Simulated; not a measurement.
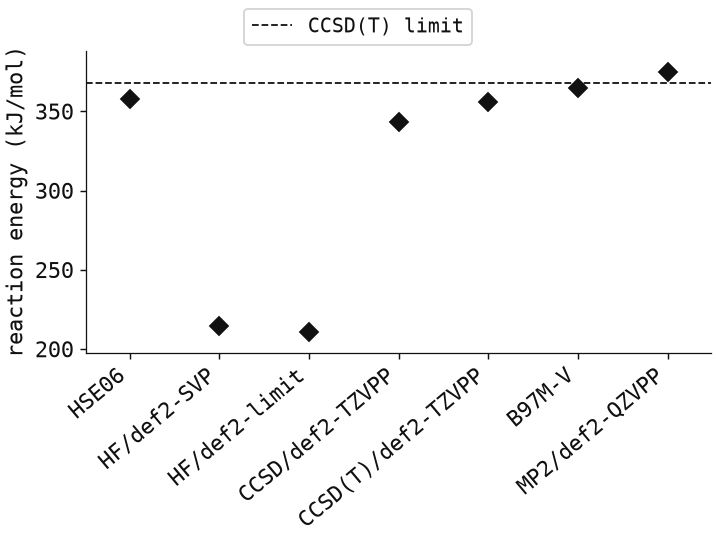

Electronic reaction energy of C₂H₈OSSi (CSC[SiH2]O) → CH₂ ([CH2]) [triplet] + CH₆OSSi (CS[SiH2]O) (SMILES in brackets) at several levels (functionals in def2-TZVPP unless a basis is named), isolated molecules at PBE0-D4 triple-zeta geometries, minima by their frequencies, no zero-point or thermal terms. The line is frozen-core CCSD(T) at the basis limit (MP2 extrapolated from triple and quadruple zeta, plus CCSD(T) less MP2 in a smaller set). No dispersion term is added to HSE06. The distance of HF/def2-SVP, CCSD/def2-TZVPP, CCSD(T)/def2-TZVPP and MP2/def2-QZVPP to the limit includes basis error. The limit lies 11.7 kJ/mol from CCSD(T)/def2-TZVPP, so the line itself is uncertain by a part of that.

> What range do the values span, the line included?

From 210.9 kJ/mol (HF/def2-limit) to 374.7 kJ/mol (MP2/def2-QZVPP).

> Give the values.

| level | kJ/mol | less CCSD(T) limit |
| --- | --- | --- |
| HSE06 | 357.7 | −10.0 |
| HF/def2-SVP | 214.3 | −153.4 |
| HF/def2-limit | 210.9 | −156.8 |
| CCSD/def2-TZVPP | 343.4 | −24.3 |
| CCSD(T)/def2-TZVPP | 356.0 | −11.7 |
| B97M-V | 364.7 | −3.0 |
| MP2/def2-QZVPP | 374.7 | 7.0 |
| CCSD(T) limit | 367.7 | 0.0 |

Caveats: one conformer of each flexible molecule; other spin states of the triplet species weren't compared here.
